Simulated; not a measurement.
# CH₆OSi: a torsion, relaxed point by point, part 4 of 4

Wanted for CH₆OSi: a torsion, relaxed point by point.

Gaussian bases.

**28. Turn 0°, CCSD(T)/cc-pV(T+d)Z**

Contents of input.yaml:

```yaml
crystal:
  periodic: [false, false, false]
  atoms:
    - { symbol: C, position_ang: [1.65297348, 0.1629023, 0.27371231] }
    - { symbol: O, position_ang: [0.48430101, 0.33929952, -0.4919405] }
    - { symbol: Si, position_ang: [-0.98628373, -0.18738099, 0.01420189] }
    - { symbol: H, position_ang: [1.86364769, -0.89906909, 0.44714879] }
    - { symbol: H, position_ang: [2.49058916, 0.59592996, -0.27543286] }
    - { symbol: H, position_ang: [1.57733726, 0.66634232, 1.24483349] }
    - { symbol: H, position_ang: [-0.97920598, -1.66287244, 0.2242038] }
    - { symbol: H, position_ang: [-1.95170724, 0.17678532, -1.04749827] }
    - { symbol: H, position_ang: [-1.36672165, 0.45632312, 1.30344136] }
basis:
  gaussian: { orbitals: "cc-pV(T+d)Z.json" }
correlation:
  method: ccsd_t
```

Started as:

```console
$ dft run input.yaml --threads 4 --pin off --max-ram 10240MiB --backend cpu --events-out ev --progress --plain --runs-dir out
```

The log of the run, cut to the lines that bear on the results:

```text
Warning: RAYON_NUM_THREADS=4 ignored (pool sized by the plan → 4); use --threads N
[...]
Functional definition: HF
[...]
1044 factors; integrals over basis functions are off by at most 1.1e-3 eV
[...]
mean field -11027.21699129 eV, -405.2427499137 hartree, gradient 1.7e-6 eV, S^2 0.000000; 0 other end points of the search recorded, 0 dependent functions left out
7 core orbitals not correlated: weight in the atoms' cores, before any rotation towards them, 1.000 or more for the frozen orbitals, at most 0.000 for the correlated occupied ones
reference -11027.21699129 eV, -405.2427499137 hartree; 10, 10 occupied and 166, 166 virtual orbitals, 1044 factors
second order -14.83010494 eV of doubles, -0.00000000 eV of singles
cycle   1  -15.33309286 eV  change   -5.0e-1 eV  update   8.3e-2
[...]
cycle   9  -15.82182966 eV  change   -1.1e-5 eV  update   1.2e-5
perturbative correction -0.52992953 eV, -0.0194745509 hartree
Total energy: -11043.56875048 eV, -405.8436659803 hartree
```

Wall time 22 s (4 threads of Arm Neoverse V1, shared host); peak memory 1.8 GiB.

**29. Turn 20°, CCSD(T)/cc-pV(T+d)Z**

Contents of input.yaml:

```yaml
crystal:
  periodic: [false, false, false]
  atoms:
    - { symbol: C, position_ang: [1.65552701, 0.18058773, 0.28557966] }
    - { symbol: O, position_ang: [0.47657805, 0.37577678, -0.45819148] }
    - { symbol: Si, position_ang: [-0.98975676, -0.19809188, 0.00485684] }
    - { symbol: H, position_ang: [1.77762607, -0.86819767, 0.58096043] }
    - { symbol: H, position_ang: [2.50499848, 0.46634667, -0.33711883] }
    - { symbol: H, position_ang: [1.66507269, 0.80003618, 1.1897414] }
    - { symbol: H, position_ang: [-0.84580157, -1.56564723, 0.58063265] }
    - { symbol: H, position_ang: [-1.84752973, -0.21829823, -1.20234774] }
    - { symbol: H, position_ang: [-1.60989255, 0.6681266, 1.04612306] }
basis:
  gaussian: { orbitals: "cc-pV(T+d)Z.json" }
correlation:
  method: ccsd_t
```

Started as:

```console
$ dft run input.yaml --threads 4 --pin off --max-ram 10240MiB --backend cpu --events-out ev --progress --plain --runs-dir out
```

The log of the run, cut to the lines that bear on the results:

```text
Warning: RAYON_NUM_THREADS=4 ignored (pool sized by the plan → 4); use --threads N
[...]
Functional definition: HF
[...]
1043 factors; integrals over basis functions are off by at most 1.0e-3 eV
[...]
mean field -11027.20794039 eV, -405.2424172992 hartree, gradient 1.7e-6 eV, S^2 0.000000; 0 other end points of the search recorded, 0 dependent functions left out
7 core orbitals not correlated: weight in the atoms' cores, before any rotation towards them, 1.000 or more for the frozen orbitals, at most 0.000 for the correlated occupied ones
reference -11027.20794039 eV, -405.2424172992 hartree; 10, 10 occupied and 166, 166 virtual orbitals, 1043 factors
second order -14.82632739 eV of doubles, -0.00000000 eV of singles
cycle   1  -15.33066087 eV  change   -5.0e-1 eV  update   8.3e-2
[...]
cycle   9  -15.81890387 eV  change   -1.1e-5 eV  update   1.2e-5
perturbative correction -0.52929907 eV, -0.0194513820 hartree
Total energy: -11043.55614332 eV, -405.8432026758 hartree
```

Run time: 21 s. Hardware: 4 threads of Arm Neoverse V1, shared host; peak memory 1.8 GiB.

**30. Turn 40°, CCSD(T)/cc-pV(T+d)Z**

Contents of input.yaml:

```yaml
crystal:
  periodic: [false, false, false]
  atoms:
    - { symbol: C, position_ang: [1.66317432, 0.20328715, 0.3032361] }
    - { symbol: O, position_ang: [0.46460872, 0.41726711, -0.4006914] }
    - { symbol: Si, position_ang: [-0.99629909, -0.21389037, -0.00631862] }
    - { symbol: H, position_ang: [1.70180826, -0.79792197, 0.74777879] }
    - { symbol: H, position_ang: [2.49776072, 0.30579291, -0.39324737] }
    - { symbol: H, position_ang: [1.78551159, 0.94241212, 1.10220003] }
    - { symbol: H, position_ang: [-0.80837636, -1.39793985, 0.87977376] }
    - { symbol: H, position_ang: [-1.68637486, -0.60233567, -1.26021706] }
    - { symbol: H, position_ang: [-1.83349426, 0.78052261, 0.71819407] }
basis:
  gaussian: { orbitals: "cc-pV(T+d)Z.json" }
correlation:
  method: ccsd_t
```

Started as:

```console
$ dft run input.yaml --threads 4 --pin off --max-ram 10240MiB --backend cpu --events-out ev --progress --plain --runs-dir out
```

The log of the run, cut to the lines that bear on the results:

```text
Warning: RAYON_NUM_THREADS=4 ignored (pool sized by the plan → 4); use --threads N
[...]
Functional definition: HF
[...]
1043 factors; integrals over basis functions are off by at most 1.1e-3 eV
[...]
mean field -11027.18902156 eV, -405.2417220451 hartree, gradient 1.7e-6 eV, S^2 0.000000; 0 other end points of the search recorded, 0 dependent functions left out
7 core orbitals not correlated: weight in the atoms' cores, before any rotation towards them, 1.000 or more for the frozen orbitals, at most 0.000 for the correlated occupied ones
reference -11027.18902156 eV, -405.2417220451 hartree; 10, 10 occupied and 166, 166 virtual orbitals, 1043 factors
second order -14.81904135 eV of doubles, -0.00000000 eV of singles
cycle   1  -15.32595867 eV  change   -5.1e-1 eV  update   8.3e-2
[...]
cycle   9  -15.81324464 eV  change   -1.1e-5 eV  update   1.2e-5
perturbative correction -0.52808239 eV, -0.0194066699 hartree
Total energy: -11043.53034858 eV, -405.8422547367 hartree
```

It took 21 s on 4 threads of Arm Neoverse V1, shared host; peak memory 1.8 GiB.

**31. Turn 60°, CCSD(T)/cc-pV(T+d)Z**

Contents of input.yaml:

```yaml
crystal:
  periodic: [false, false, false]
  atoms:
    - { symbol: C, position_ang: [1.66047093, 0.24398137, 0.33836696] }
    - { symbol: O, position_ang: [0.43475421, 0.51062328, -0.29550803] }
    - { symbol: Si, position_ang: [-0.99540825, -0.24076589, -0.02831649] }
    - { symbol: H, position_ang: [1.57475187, -0.55989701, 1.07862909] }
    - { symbol: H, position_ang: [2.40385656, -0.05041818, -0.40760371] }
    - { symbol: H, position_ang: [2.01542396, 1.1452185, 0.84581039] }
    - { symbol: H, position_ang: [-0.81991998, -1.28613475, 1.0199775] }
    - { symbol: H, position_ang: [-1.47598169, -0.87445502, -1.28337917] }
    - { symbol: H, position_ang: [-2.00896151, 0.74756179, 0.42283417] }
basis:
  gaussian: { orbitals: "cc-pV(T+d)Z.json" }
correlation:
  method: ccsd_t
```

Started as:

```console
$ dft run input.yaml --threads 4 --pin off --max-ram 10240MiB --backend cpu --events-out ev --progress --plain --runs-dir out
```

The log of the run, cut to the lines that bear on the results:

```text
Warning: RAYON_NUM_THREADS=4 ignored (pool sized by the plan → 4); use --threads N
[...]
Functional definition: HF
[...]
1043 factors; integrals over basis functions are off by at most 9.3e-4 eV
[...]
mean field -11027.17814633 eV, -405.2413223879 hartree, gradient 1.7e-6 eV, S^2 0.000000; 0 other end points of the search recorded, 0 dependent functions left out
7 core orbitals not correlated: weight in the atoms' cores, before any rotation towards them, 1.000 or more for the frozen orbitals, at most 0.000 for the correlated occupied ones
reference -11027.17814633 eV, -405.2413223879 hartree; 10, 10 occupied and 166, 166 virtual orbitals, 1043 factors
second order -14.81529748 eV of doubles, -0.00000000 eV of singles
cycle   1  -15.32373677 eV  change   -5.1e-1 eV  update   8.3e-2
[...]
cycle   9  -15.81035761 eV  change   -1.1e-5 eV  update   1.1e-5
perturbative correction -0.52743335 eV, -0.0193828181 hartree
Total energy: -11043.51593729 eV, -405.8417251315 hartree
```

Wall time 20 s (4 threads of Arm Neoverse V1, shared host); peak memory 1.8 GiB.

**32. Turn 80°, CCSD(T)/cc-pV(T+d)Z**

Contents of input.yaml:

```yaml
crystal:
  periodic: [false, false, false]
  atoms:
    - { symbol: C, position_ang: [1.63998433, 0.2748483, 0.37616536] }
    - { symbol: O, position_ang: [0.40094229, 0.60907051, -0.19913603] }
    - { symbol: Si, position_ang: [-0.98135187, -0.26037342, -0.05251923] }
    - { symbol: H, position_ang: [1.51835792, -0.23151512, 1.3407144] }
    - { symbol: H, position_ang: [2.21695682, -0.37774555, -0.28780071] }
    - { symbol: H, position_ang: [2.20740766, 1.19383124, 0.53622989] }
    - { symbol: H, position_ang: [-0.88598012, -1.15830901, 1.13368275] }
    - { symbol: H, position_ang: [-1.21638703, -1.10359804, -1.25602227] }
    - { symbol: H, position_ang: [-2.11068249, 0.68882609, 0.09898608] }
basis:
  gaussian: { orbitals: "cc-pV(T+d)Z.json" }
correlation:
  method: ccsd_t
```

Started as:

```console
$ dft run input.yaml --threads 4 --pin off --max-ram 10240MiB --backend cpu --events-out ev --progress --plain --runs-dir out
```

The log of the run, cut to the lines that bear on the results:

```text
Warning: RAYON_NUM_THREADS=4 ignored (pool sized by the plan → 4); use --threads N
[...]
Functional definition: HF
[...]
1043 factors; integrals over basis functions are off by at most 1.1e-3 eV
[...]
mean field -11027.18917621 eV, -405.2417277285 hartree, gradient 1.7e-6 eV, S^2 0.000000; 0 other end points of the search recorded, 0 dependent functions left out
7 core orbitals not correlated: weight in the atoms' cores, before any rotation towards them, 1.000 or more for the frozen orbitals, at most 0.000 for the correlated occupied ones
reference -11027.18917621 eV, -405.2417277285 hartree; 10, 10 occupied and 166, 166 virtual orbitals, 1043 factors
second order -14.81911002 eV of doubles, -0.00000000 eV of singles
cycle   1  -15.32600333 eV  change   -5.1e-1 eV  update   8.3e-2
[...]
cycle   9  -15.81330003 eV  change   -1.1e-5 eV  update   1.2e-5
perturbative correction -0.52809491 eV, -0.0194071300 hartree
Total energy: -11043.53057115 eV, -405.8422629159 hartree
```

Run time: 20 s. Hardware: 4 threads of Arm Neoverse V1, shared host; peak memory 1.8 GiB.

**33. Turn 100°, CCSD(T)/cc-pV(T+d)Z**

Contents of input.yaml:

```yaml
crystal:
  periodic: [false, false, false]
  atoms:
    - { symbol: C, position_ang: [1.62103035, 0.287035, 0.3944265] }
    - { symbol: O, position_ang: [0.38158082, 0.66283877, -0.15677981] }
    - { symbol: Si, position_ang: [-0.967394, -0.26753001, -0.06408468] }
    - { symbol: H, position_ang: [1.51472536, -0.05714551, 1.42998041] }
    - { symbol: H, position_ang: [2.0934011, -0.51048225, -0.19050581] }
    - { symbol: H, position_ang: [2.27880359, 1.15780479, 0.38449508] }
    - { symbol: H, position_ang: [-1.06214487, -0.89905505, 1.28298104] }
    - { symbol: H, position_ang: [-0.94638035, -1.36088002, -1.07572376] }
    - { symbol: H, position_ang: [-2.12432359, 0.62206689, -0.31627615] }
basis:
  gaussian: { orbitals: "cc-pV(T+d)Z.json" }
correlation:
  method: ccsd_t
```

Started as:

```console
$ dft run input.yaml --threads 4 --pin off --max-ram 10240MiB --backend cpu --events-out ev --progress --plain --runs-dir out
```

The log of the run, cut to the lines that bear on the results:

```text
Warning: RAYON_NUM_THREADS=4 ignored (pool sized by the plan → 4); use --threads N
[...]
Functional definition: HF
[...]
1043 factors; integrals over basis functions are off by at most 1.1e-3 eV
[...]
mean field -11027.20800629 eV, -405.2424197210 hartree, gradient 1.7e-6 eV, S^2 0.000000; 0 other end points of the search recorded, 0 dependent functions left out
7 core orbitals not correlated: weight in the atoms' cores, before any rotation towards them, 1.000 or more for the frozen orbitals, at most 0.000 for the correlated occupied ones
reference -11027.20800629 eV, -405.2424197210 hartree; 10, 10 occupied and 166, 166 virtual orbitals, 1043 factors
second order -14.82648802 eV of doubles, -0.00000000 eV of singles
cycle   1  -15.33077644 eV  change   -5.0e-1 eV  update   8.3e-2
[...]
cycle   9  -15.81903662 eV  change   -1.1e-5 eV  update   1.2e-5
perturbative correction -0.52932495 eV, -0.0194523330 hartree
Total energy: -11043.55636786 eV, -405.8432109273 hartree
```

It took 20 s on 4 threads of Arm Neoverse V1, shared host; peak memory 1.8 GiB.

**34. Geometries side by side**

```csv
level,C1–O2 (Å),O2–Si3 (Å),rotational constants (MHz),dipole (D),CPU time
PBE0-D4/def2-TZVPP,1.4080,1.6418,"33722, 5659.8, 5306.2",1.10,59 s
```

Constants are for the commonest isotopes at the equilibrium geometry; times are CPU times of the relaxations.

**35. All points**

Energy above each level's lowest point, in kJ/mol:

```csv
turn (°),PBE0-D4/def2-TZVP,wB97M-V/def2-TZVPP,PBE-D4/def2-TZVPP,B2PLYP/def2-TZVPP,CCSD(T)/cc-pV(T+d)Z
0,0.00,0.00,0.00,0.00,0.00
20,1.07,1.11,1.16,1.08,1.22
40,3.30,3.42,3.60,3.35,3.71
60,4.55,4.71,5.01,4.63,5.10
80,3.28,3.40,3.58,3.33,3.68
100,1.05,1.09,1.14,1.07,1.19
```

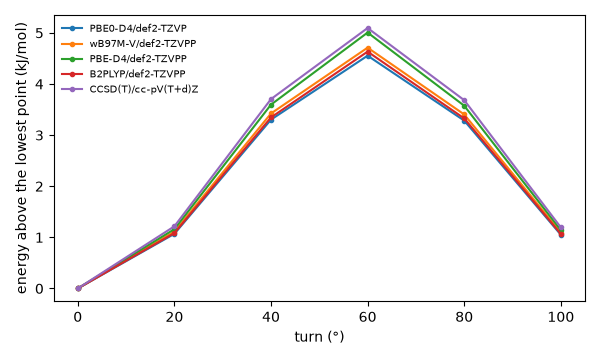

The curves; lines join the points.

**36. Summary of results**

This closing draws on all 4 parts.

| quantity | value |
| --- | --- |
| C1–O2 at PBE0-D4/def2-TZVPP | 1.408 Å |
| O2–Si3 at PBE0-D4/def2-TZVPP | 1.642 Å |
| highest less lowest point, PBE0-D4/def2-TZVP | 4.55 kJ/mol |
| highest less lowest point, wB97M-V/def2-TZVPP | 4.71 kJ/mol |
| highest less lowest point, PBE-D4/def2-TZVPP | 5.01 kJ/mol |
| highest less lowest point, B2PLYP/def2-TZVPP | 4.63 kJ/mol |
| highest less lowest point, CCSD(T)/cc-pV(T+d)Z | 5.10 kJ/mol |

In words: The highest point of the scan lies 4.6 to 5.1 kJ/mol above the lowest, by level. These are electronic energies on the points scanned, without zero-point energy.
